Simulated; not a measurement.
# 3-layer puckered SnSe (AB) in a perpendicular field

Aim: how the 3-layer puckered SnSe (AB) screens a field along its normal, and what the field does to its bands. A positive field points along +c.

Calculated with an electronic-structure code; plane-wave DFT, PBE-D3(BJ), built-in PAW.

**1. The starting structure**

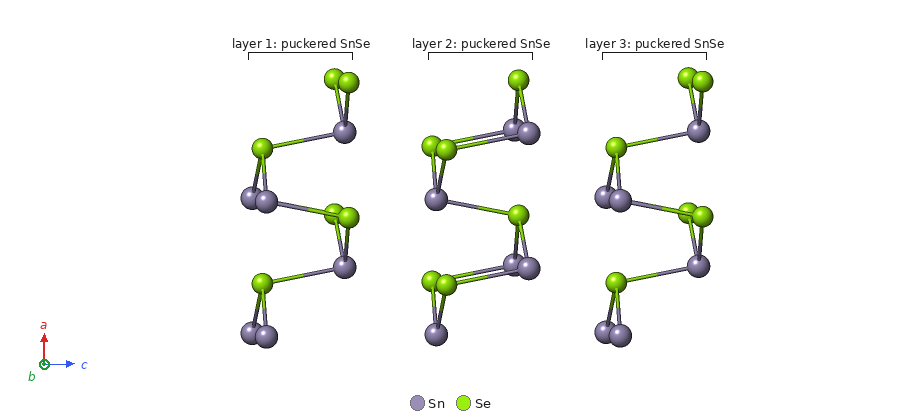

Start, viewed from the side, with the c axis across the page; tin purple, selenium green. 2×1×1 cells are drawn. Some periodic images of atoms are drawn too.

The cell holds 12 atoms: 6 Sn and 6 Se. Its edges and angles: a = 4.400 Å, b = 4.290 Å, c = 59.781 Å, α = 90.0°, β = 90.0°, γ = 90.0°. Regions: layer 1: puckered SnSe, 4 atoms (2 Sn and 2 Se); layer 2: puckered SnSe, 4 atoms (2 Sn and 2 Se); layer 3: puckered SnSe, 4 atoms (2 Sn and 2 Se). Vacuum lies along c.

**2. Relaxation**

The starting cell is a guess, so the in-plane lattice and the atoms are relaxed first, with the slab cut off from its images along the normal.

Input file input.yaml:

```yaml
crystal:
  lattice:
    - [4.4, 0.0, 0.0]
    - [0.0, 4.29, 0.0]
    - [0.0, 0.0, 59.7808000023]
  atoms:
    - { symbol: Sn, position: [0.06, 0.0, 0.3797205792] }
    - { symbol: Se, position: [0.44, 0.5, 0.3813933571] }
    - { symbol: Se, position: [0.94, 0.0, 0.4247785242] }
    - { symbol: Sn, position: [0.56, 0.5, 0.4264513021] }
    - { symbol: Sn, position: [0.06, 0.5, 0.4766346385] }
    - { symbol: Se, position: [0.44, 0.0, 0.4783074164] }
    - { symbol: Se, position: [0.94, 0.5, 0.5216925836] }
    - { symbol: Sn, position: [0.56, 0.0, 0.5233653615] }
    - { symbol: Sn, position: [0.06, 0.0, 0.5735486979] }
    - { symbol: Se, position: [0.44, 0.5, 0.5752214758] }
    - { symbol: Se, position: [0.94, 0.0, 0.6186066429] }
    - { symbol: Sn, position: [0.56, 0.5, 0.6202794208] }
  periodic: [true, true, false]
kpoints:
  mp_grid: { grid: [8, 8, 1] }
hamiltonian:
  xc: pbe
  dispersion: d3bj
scf:
  occupations: { method: fermi_dirac, width: 0.05 }
  convergence: { dr2_threshold: 1.0e-09 }
relax:
  f_tol: 0.004
  max_steps: 90
  cell: {}
output:
  write_potential: true
  write_density: true
  volumetric_format: npy
```

The run is started by

```bash
$ dft run input.yaml --threads 4 --pin off --max-ram 16384MiB --backend cpu --events-out ev --progress --plain --runs-dir out
```

Numbers of over 12 decimals in the logs are rounded to 6 here.

What it wrote:

```text
Warning: relax.cell: scf.convergence.dr2_threshold = 1e-9 eV is looser than the 2.01876302768e-10 eV advised for a relaxation that steers and ends on the stress (1e-10 eV for each atom of the cell: 12, times the square of relax.cell.stress_2d_tol = 0.05 N/m over 24.4 Å (the atoms' height at the walk's start and 5 Å past either face), 2.051e-2 GPa, over a crystal's default 0.05). What an SCF threshold leaves in a stress goes as its square root, and in the free energy as the threshold itself, and one threshold admits the most on a small cell: [figures from the program's tests cut] Set scf.convergence.dr2_threshold to 2.01876302768e-10 eV or tighter. [rest of the remark cut]
Engine: dft, aarch64-unknown-linux-gnu
Pseudopotentials: kind: paw
Pseudopotential: Sn, paw, valence charge 14, recommended cutoff 420 eV (normal), Sn.paw
Pseudopotential: Se, paw, valence charge 16, recommended cutoff 420 eV (normal), Se.paw
Functional definition: PBE
  parameter kappa = 0.804
  parameter beta = 0.066725
  exchange = pbe_x(kappa = kappa, mu = beta*pi^2/3)
  correlation = pbe_c(beta = beta)
Crystal: 12 atoms, lattice volume = 1128.422 Å³
Basis set: ecut = 420 eV, 22103 PW (Γ), exchange–correlation on 60×60×800 points (8 copies of the dense FFT grid, shifted against one another)
Bands: 108, of which v1, the nominal top of the filled ones, is band 90 counted from 1 (89 counted from 0)
Symmetry: 4 space group operations
Space group: Pmn21 (ITA 31), of the structure as read, at distance tolerance 1.0e-4 Å
k-points: 25 of 64 (time reversal used)
Non-local potential: Sn, projectors of the file, l = 0: 2, l = 1: 2, l = 2: 2, l = 3: 2
Non-local potential: Se, projectors of the file, l = 0: 2, l = 1: 2, l = 2: 3, l = 3: 1
PAW form: soft (Blöchl's): semilocal exchange-correlation on the pseudo side does not see the compensation charge
PAW one-centre angular grid: Sn, 590 points (default); XC on 64 Gauss nodes
PAW one-centre angular grid: Se, 590 points (default); XC on 64 Gauss nodes
Initial density: superposition of atomic densities (neutral atoms: chi_scale 0, normalization atom), corrected by the library's trained network
Initial wavefunctions: pseudopotential atomic-orbital guess
Functional: x = pbe(κ = 0.804, μ = 0.219515), c = pbe(β = 0.066725)
SCF iter   1: F=—  HF=-68968.049762 eV  |F-HF|=—  |Δ(HF+E_count)|=         —  Δρ=9.00e-4  dr2=6.15e-2  ethr=1.77e-3  ⟨swp⟩=11.3  Hψ=14086  notcnv=0  defer=51
preconditioner: auto → Resta (q_TF=auto, 2.009 Å⁻¹)  ε∞=1.5  [insulator: Δε(μ)=1.103 eV  Ē_g=16.625 eV  σ=0.050 eV  W_gap=1.00  n_scr=146 (ndim 8)  ℏωp=12.1 eV  f_vac=0.694  D(μ)=0.00/eV (n_scr^D=0)  ε∞_Penn≈1.5  vacuum switching on, ρ_ref=2.0e-2 e/Å³]
SCF iter   2: F=—  HF=-68968.066729 eV  |F-HF|=—  |Δ(HF+E_count)|=   1.70e-2  Δρ=1.14e-3  dr2=3.11e-1  ethr=3.42e-5  ⟨swp⟩=4.0  Hψ=5405  notcnv=0  defer=242
SCF iter   3: F=—  HF=-68968.037715 eV  |F-HF|=—  |Δ(HF+E_count)|=   2.90e-2  Δρ=3.76e-4  dr2=5.00e-3  ethr=3.42e-5  ⟨swp⟩=2.7  Hψ=3158  notcnv=0  defer=242
SCF iter   4: F=—  HF=-68968.038032 eV  |F-HF|=—  |Δ(HF+E_count)|=   3.16e-4  Δρ=1.57e-4  dr2=3.01e-4  ethr=2.78e-6  ⟨swp⟩=2.2  Hψ=4399  notcnv=0  defer=233
SCF iter   5: F=—  HF=-68968.038181 eV  |F-HF|=—  |Δ(HF+E_count)|=   1.49e-4  Δρ=5.17e-5  dr2=3.72e-5  ethr=1.67e-7  ⟨swp⟩=3.0  Hψ=4519  notcnv=0  defer=233
SCF iter   6: F=—  HF=-68968.038139 eV  |F-HF|=—  |Δ(HF+E_count)|=   4.18e-5  Δρ=1.98e-5  dr2=1.38e-5  ethr=2.07e-8  ⟨swp⟩=3.0  Hψ=4478  notcnv=0  defer=233
SCF iter   7: F=—  HF=-68968.037970 eV  |F-HF|=—  |Δ(HF+E_count)|=   1.69e-4  Δρ=9.05e-6  dr2=1.27e-6  ethr=7.68e-9  ⟨swp⟩=2.9  Hψ=3734  notcnv=0  defer=233
SCF iter   8: F=—  HF=-68968.037971 eV  |F-HF|=—  |Δ(HF+E_count)|=   6.59e-7  Δρ=3.36e-6  dr2=1.08e-7  ethr=7.06e-10  ⟨swp⟩=3.0  Hψ=4407  notcnv=0  defer=233
SCF iter   9: F=—  HF=-68968.037971 eV  |F-HF|=—  |Δ(HF+E_count)|=   1.17e-7  Δρ=9.63e-7  dr2=1.17e-8  ethr=6.00e-11  ⟨swp⟩=3.0  Hψ=4514  notcnv=0  defer=233
SCF iter  10: F=—  HF=-68968.037971 eV  |F-HF|=—  |Δ(HF+E_count)|=   2.02e-8  Δρ=2.80e-7  dr2=1.16e-9  ethr=6.51e-12  ⟨swp⟩=3.0  Hψ=4776  notcnv=0  defer=233
SCF iter  11: F=-68968.037971 eV  HF=-68968.037971 eV  |F-HF|=6.75e-9  |Δ(HF+E_count)|=  7.13e-10  Δρ=1.07e-7  dr2=3.43e-10  ethr=1.00e-12  ⟨swp⟩=10.7  Hψ=16926  notcnv=0
SCF 1 converged in 11 iterations: F = -68968.037971 eV  dr2 = 3.43e-10
  greatest PAW one-centre occupation: 1.000 electrons in one spin orbital (limit 2), on the Se atom at site 6 (counted from 0), in its partial waves of l = 2
relax step   1: F+E_penalty+E_count = -68968.03797077 eV  Δ(F+E_penalty+E_count) = +0.000e0 eV  max|allowed force component| = 7.067e-1 eV/Å  Δτ_max = 0.0000 Å  P = +4.431 N/m  Ω = 1128.422 Å³  fix = [c, alpha, beta]  reactions: c +0.000 N/m  (11 SCF iters, accepted)
Crystal: 12 atoms, lattice volume = 1124.591 Å³
Basis set: ecut = 420 eV, 21987 PW (Γ), exchange–correlation on 60×60×800 points (8 copies of the dense FFT grid, shifted against one another)
Initial density: handed on by an earlier stage of this run
Initial wavefunctions: those handed on with the density
iter 1 solved again at ethr=1.68e-4 eV; its pass at ethr=3.10e-3 eV (dr2=3.03e-1 eV) is discarded
SCF iter   1: F=—  HF=-68968.513107 eV  |F-HF|=—  |Δ(HF+E_count)|=         —  Δρ=4.09e-3  dr2=3.04e-1  ethr=1.68e-4  ⟨swp⟩=5.0  Hψ=14369  notcnv=0
preconditioner: auto → Resta (q_TF=auto, 2.010 Å⁻¹)  ε∞=1.5  [insulator: Δε(μ)=0.863 eV  Ē_g=16.425 eV  σ=0.050 eV  W_gap=1.00  n_scr=142 (ndim 8)  ℏωp=12.1 eV  f_vac=0.693  D(μ)=0.00/eV (n_scr^D=0)  ε∞_Penn≈1.5  vacuum switching on, ρ_ref=2.0e-2 e/Å³]
SCF iter   2: F=—  HF=-68968.447063 eV  |F-HF|=—  |Δ(HF+E_count)|=   6.60e-2  Δρ=2.16e-3  dr2=5.69e-2  ethr=1.68e-4  ⟨swp⟩=5.0  Hψ=5675  notcnv=0  defer=29
SCF iter   3: F=—  HF=-68968.449535 eV  |F-HF|=—  |Δ(HF+E_count)|=   2.47e-3  Δρ=1.10e-3  dr2=9.95e-2  ethr=3.16e-5  ⟨swp⟩=4.6  Hψ=5415  notcnv=0  defer=55
SCF iter   4: F=—  HF=-68968.452949 eV  |F-HF|=—  |Δ(HF+E_count)|=   3.41e-3  Δρ=8.19e-4  dr2=1.32e-1  ethr=3.16e-5  ⟨swp⟩=3.0  Hψ=3824  notcnv=0  defer=214
SCF iter   5: F=—  HF=-68968.443266 eV  |F-HF|=—  |Δ(HF+E_count)|=   9.68e-3  Δρ=3.52e-4  dr2=1.81e-2  ethr=3.16e-5  ⟨swp⟩=2.3  Hψ=3219  notcnv=0  defer=214
SCF iter   6: F=—  HF=-68968.441849 eV  |F-HF|=—  |Δ(HF+E_count)|=   1.42e-3  Δρ=1.00e-4  dr2=1.02e-3  ethr=1.00e-5  ⟨swp⟩=2.3  Hψ=3176  notcnv=0  defer=214
SCF iter   7: F=—  HF=-68968.441777 eV  |F-HF|=—  |Δ(HF+E_count)|=   7.22e-5  Δρ=3.75e-5  dr2=4.05e-5  ethr=5.68e-7  ⟨swp⟩=2.8  Hψ=3504  notcnv=0  defer=214
[...]
relax step   7: F+E_penalty+E_count = -68968.52605688 eV  Δ(F+E_penalty+E_count) = -1.515e-3 eV  max|allowed force component| = 5.562e-3 eV/Å  Δτ_max = 0.0250 Å  P = +0.026 N/m  Ω = 1090.970 Å³  energy of the carried Pulay correction = +1.939e-3 eV  fix = [c, alpha, beta]  reactions: c +0.000 N/m  (9 SCF iters, accepted)
[...]
relax step   8: F+E_penalty+E_count = -68968.52609124 eV  Δ(F+E_penalty+E_count) = -3.436e-5 eV  max|allowed force component| = 1.060e-2 eV/Å  Δτ_max = 0.0123 Å  P = +0.030 N/m  Ω = 1090.500 Å³  energy of the carried Pulay correction = +1.964e-3 eV  fix = [c, alpha, beta]  reactions: c +0.000 N/m  (8 SCF iters, accepted)
[...]
relax step   9: F+E_penalty+E_count = -68968.52620555 eV  Δ(F+E_penalty+E_count) = -1.143e-4 eV  max|allowed force component| = 2.424e-3 eV/Å  Δτ_max = 0.0051 Å  P = +0.005 N/m  Ω = 1090.601 Å³  energy of the carried Pulay correction = +1.959e-3 eV  fix = [c, alpha, beta]  reactions: c +0.000 N/m  (8 SCF iters, accepted)
Initial wavefunctions: pseudopotential atomic-orbital guess (no wavefunctions were taken with the density)
iter 1 solved again at ethr=7.67e-7 eV; its pass at ethr=3.10e-3 eV (dr2=1.38e-3 eV) is discarded
SCF iter   1: F=—  HF=-68968.524751 eV  |F-HF|=—  |Δ(HF+E_count)|=         —  Δρ=1.65e-5  dr2=4.60e-7  ethr=7.67e-7  ⟨swp⟩=5.7  Hψ=23349  notcnv=0
eigensolver tolerance schedule: the retry pair's looser diagonalisation over-reported the residual by 2998.21 of it (diagonalisation noise at 2.87 of the residual, at the tolerance the schedule requests for it); recorded, not acted on — ethr = c·dr2/N_el stays at c = 1.0e-1
preconditioner: auto → Resta (q_TF=auto, 2.021 Å⁻¹)  ε∞=1.5  [insulator: Δε(μ)=0.795 eV  Ē_g=16.630 eV  σ=0.050 eV  W_gap=1.00  n_scr=146 (ndim 8)  ℏωp=12.3 eV  f_vac=0.695  D(μ)=0.00/eV (n_scr^D=0)  ε∞_Penn≈1.5  vacuum switching on, ρ_ref=2.0e-2 e/Å³]
SCF iter   2: F=—  HF=-68968.524513 eV  |F-HF|=—  |Δ(HF+E_count)|=   2.38e-4  Δρ=8.39e-6  dr2=1.50e-7  ethr=2.56e-10  ⟨swp⟩=4.9  Hψ=8728  notcnv=0
SCF iter   3: F=—  HF=-68968.524514 eV  |F-HF|=—  |Δ(HF+E_count)|=   3.65e-7  Δρ=2.59e-6  dr2=5.07e-8  ethr=8.33e-11  ⟨swp⟩=2.8  Hψ=4518  notcnv=0
SCF iter   4: F=—  HF=-68968.524514 eV  |F-HF|=—  |Δ(HF+E_count)|=   2.30e-8  Δρ=8.61e-7  dr2=4.00e-8  ethr=2.82e-11  ⟨swp⟩=3.5  Hψ=5776  notcnv=0
SCF iter   5: F=—  HF=-68968.524514 eV  |F-HF|=—  |Δ(HF+E_count)|=   1.95e-9  Δρ=5.67e-7  dr2=4.98e-8  ethr=2.22e-11  ⟨swp⟩=2.6  Hψ=3422  notcnv=0
SCF iter   6: F=—  HF=-68968.524514 eV  |F-HF|=—  |Δ(HF+E_count)|=   1.11e-9  Δρ=2.83e-7  dr2=7.09e-9  ethr=2.22e-11  ⟨swp⟩=2.0  Hψ=3118  notcnv=0
SCF iter   7: F=-68968.524514 eV  HF=-68968.524514 eV  |F-HF|=3.86e-9  |Δ(HF+E_count)|=   1.91e-9  Δρ=1.08e-7  dr2=5.16e-10  ethr=1.00e-12  ⟨swp⟩=14.8  Hψ=20899  notcnv=0
SCF 10 converged in 7 iterations: F = -68968.524514 eV  dr2 = 5.16e-10
  greatest PAW one-centre occupation: 1.000 electrons in one spin orbital (limit 2), on the Se atom at site 2 (counted from 0), in its partial waves of l = 2
relax step  10: F+E_penalty+E_count = -68968.52451386 eV  Δ(F+E_penalty+E_count) = +1.692e-3 eV  max|allowed force component| = 2.333e-3 eV/Å  Δτ_max = 0.0000 Å  P = -0.003 N/m  Ω = 1090.601 Å³  fix = [c, alpha, beta]  reactions: c +0.000 N/m  stress off target by 6.02e-3 N/m on what of the cell is left free  SCF on the basis re-selected at this cell (its energy is not comparable with the rows above)  (7 SCF iters)
basis re-selected at this cell: Δ(F+E_penalty+E_count) = +1.692e-3 eV, ΔP = -0.007 N/m vs the last step (what re-selecting the basis moved, of the pressure what is left beyond the Pulay correction that the steps carried, after the strain that the cell walked since its last selection, with what the two solves' SCF thresholds leave and, on support functions, any second-order correction that the steps lacked; it is no m [...]
WARN: The output density's exchange-correlation potential varies sharply where the density is thin. Do not read a vacuum level from v_tot or v_xc, or from such a field of the output density. On a cell that repeats whose density bears no net charge and no dipole along the vacuum's axis use v_es (v_loc + v_h of the components); under efield.dipole_correction with no amplitude use v_es + v_field, which holds any externa [...]
SCF converged after 7 iterations
Free energy (F): -68968.524514 eV
Harris-Foulkes:  -68968.524514 eV  (|F-HF|=3.86e-9)
Internal energy: -68968.524477 eV  (E = F + TS)
E sigma→0 (E₀):  -68968.524495 eV
Entropy (-TS):   -0.000037 eV (-0.003 meV/atom)
Fermi energy:    -3.946011 eV
--- Per-component energies (eV) ---
  E_band       = -5210.707781
  E_kinetic    = 1823.671704
  E_local      = -1510774.365902  (includes V_loc(G=0)·N_el)
  E_nonlocal   = -3771.148100
  E_hartree    = 754734.645993
  E_xc         = -2925.124516
  E_vxc        = -1168.904569  (∫ρ·V_xc dr)
  E_paw        = -36268.108727  (= ΣΔE_a)
  E_vpaw       = -789.267776  (= ΣTr[D̂ρ^β])
  E_aug_tail   = -0.003438  (compensation charges beyond the density's cutoff)
  E_ewald      = 728215.767993
  E_disp       = -3.859484  (pairwise vdW)
  E_smearing   = -0.000037  (= −TS)
  E_closure    = 0.000000  (closes the sum)
  Σ components = -68968.524514   (vs F -68968.524514, Δ=0.00e0)
--- Forces (eV/Å), atoms counted from 1 ---
  atom   1  Sn    -0.00045846    -0.00000000    -0.00192091
  atom   2  Se     0.00083823     0.00000000     0.00196552
  atom   3  Se    -0.00039245     0.00000000     0.00083679
  atom   4  Sn    -0.00025268    -0.00000000    -0.00233338
  atom   5  Sn    -0.00001354    -0.00000000     0.00097955
  atom   6  Se     0.00027887     0.00000000     0.00099379
  atom   7  Se     0.00027887     0.00000000    -0.00099379
  atom   8  Sn    -0.00001354    -0.00000000    -0.00097955
  atom   9  Sn    -0.00025268    -0.00000000     0.00233338
  atom  10  Se    -0.00039245     0.00000000    -0.00083679
  atom  11  Se     0.00083823     0.00000000    -0.00196552
  atom  12  Sn    -0.00045846    -0.00000000     0.00192091
  max |Σ_I F_I| component: 6.55e-8 eV/Å
--- 2D stress c σ (N/m, compression-positive) ---
        0.000610      -0.000000      -0.000000
       -0.000000      -0.006024       0.000000
       -0.000000       0.000000       0.000000
  P = ½ c Tr σ = -0.0027 N/m
--- Band table (eV; the first three rows and the last of 25) ---
  k-point 0: bands = [... 86 lower, -6.0421, -4.9238, -4.8315, -4.8253, -3.5161, -2.3900, -1.3264, -1.2876, ... 14 higher]
  k-point 1: bands = [... 86 lower, -5.7541, -4.9412, -4.8969, -4.8641, -3.4669, -2.3469, -1.4248, -1.3302, ... 14 higher]
  k-point 2: bands = [... 86 lower, -5.1912, -5.1548, -4.9636, -4.9180, -3.1817, -2.5465, -2.3321, -2.1833, ... 14 higher]
  k-point 24: bands = [... 86 lower, -6.0435, -6.0435, -5.9834, -5.9834, -1.6393, -1.6393, -1.5468, -1.5468, ... 14 higher]
  the weakly bound empty levels are not read free of the cell's end (no_gap_told)
--- Relaxed structure (9 steps of the walk, 8 accepted, 1 SCFs on fresh bases) ---
  F+E_penalty+E_count = -68968.52451386 eV   max|allowed force component| = 2.333e-3 eV/Å   (the final SCF, on the basis selected at the relaxed cell)
  cell:  # Å, volume = 1090.6006 Å³
    - [4.311185, 3.3234611578207544e-18, 0]
    - [3.2403746288752353e-18, 4.231627, 0]
    - [0, 0, 59.7808000023]
  atoms:
    - { symbol: Sn, position: [0.020633, 0, 0.379442] }
    - { symbol: Se, position: [0.474250, 0.500000, 0.382488] }
    - { symbol: Se, position: [0.975331, 0, 0.424818] }
    - { symbol: Sn, position: [0.525835, 0.500000, 0.428119] }
    - { symbol: Sn, position: [0.029599, 0.500000, 0.475209] }
    - { symbol: Se, position: [0.474352, 0, 0.479164] }
    - { symbol: Se, position: [0.974352, 0.500000, 0.520836] }
    - { symbol: Sn, position: [0.529599, 0, 0.524791] }
    - { symbol: Sn, position: [0.025835, 0, 0.571881] }
    - { symbol: Se, position: [0.475331, 0.500000, 0.575182] }
    - { symbol: Se, position: [0.974250, 0, 0.617512] }
    - { symbol: Sn, position: [0.520633, 0.500000, 0.620558] }
```

Run time: 19 min. Hardware: 4 threads of Arm Neoverse V1, shared host; peak memory 3.8 GiB.

Step by step:

```
step  energy less that of the first step (eV)  largest force component (eV/Å)  volume (Å³)
   1                                   0.0000                          0.7067      1128.42
   2                                  -0.4035                          0.3358      1124.59
   3                                  -0.4762                          0.0482      1113.34
   4                                  -0.4801                          0.0185      1107.02
   5                                  -0.4866                          0.0208      1094.25
   6                                  -0.4867                          0.0419      1087.34
   7                                  -0.4881                          0.0056      1090.97
   8                                  -0.4881                          0.0106      1090.50
   9                                  -0.4882                          0.0024      1090.60
 10*                                  -0.4865                          0.0023      1090.60
```

Relaxation steps marked * repeat the geometry before them on a plane-wave basis chosen anew for their cell, so energy and pressure can jump there. Relaxation step 6 was tried and not accepted.

Forces are held to the 4 operations that the run works with; a distortion that breaks them can't arise in this run.

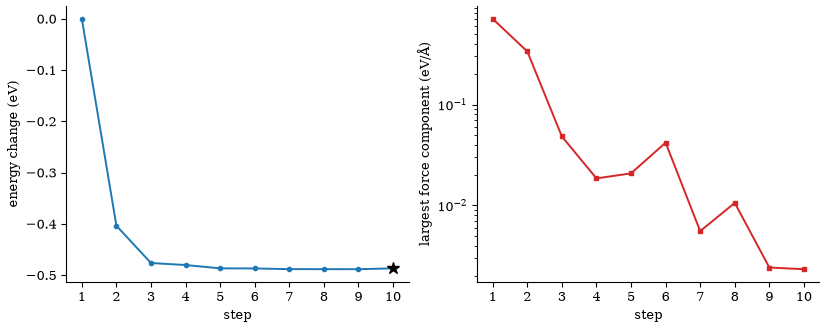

Energy and largest force along the relaxation. Stars mark steps on a basis chosen anew.

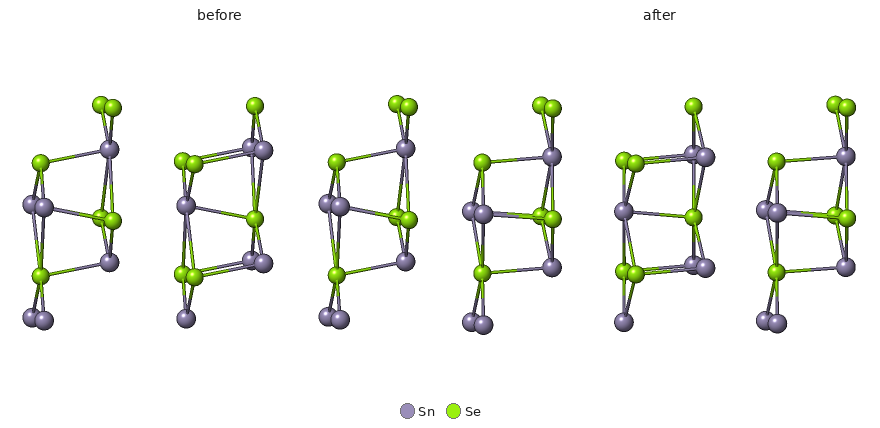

Before and after, at one scale.

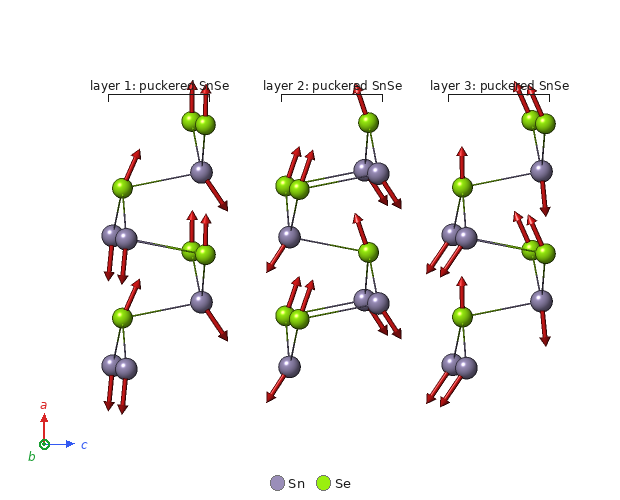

Displacements in the relaxation, exaggerated, measured against the changing cell; the longest in the cell stands for 0.18 Å. 2×1×1 cells are drawn. Some periodic images of atoms are drawn too.

```
cell as run  before  after  change
      a (Å)   4.400  4.311  -2.0 %
      b (Å)   4.290  4.232  -1.4 %
```

The atoms that moved most (Å, along periodic axes as changes of fractional coordinates times the final cell, across vacuum about the mean position):

```
atom      dx     dy      dz  length
 Sn9  -0.147  0.000  -0.100   0.178
 Sn4  -0.147  0.000   0.100   0.178
Sn12  -0.170  0.000   0.017   0.171
 Sn1  -0.170  0.000  -0.017   0.171
 Se2   0.148  0.000   0.065   0.162
Se11   0.148  0.000  -0.065   0.162
 Se6   0.148  0.000   0.051   0.157
 Se7   0.148  0.000  -0.051   0.157
```

The lattice constant a goes from 4.400 to 4.311 Å.

[end of part 1 of 3]

[Logs are printed without paths, hosts, clocks, repeated set-up lines and the standing remarks that a program may print on its own settings, such as how far it seeks lower states.]

[Hosts, paths, dates, database ids (printed as entryN), source tags and the programs' standing remarks are cut or masked in the printed files.]

[Maps of the electrostatic potential energy from the program leave out the sawtooth potential of an applied field or a dipole correction, so their vacuum need not be flat; planar profiles and work functions include it.]
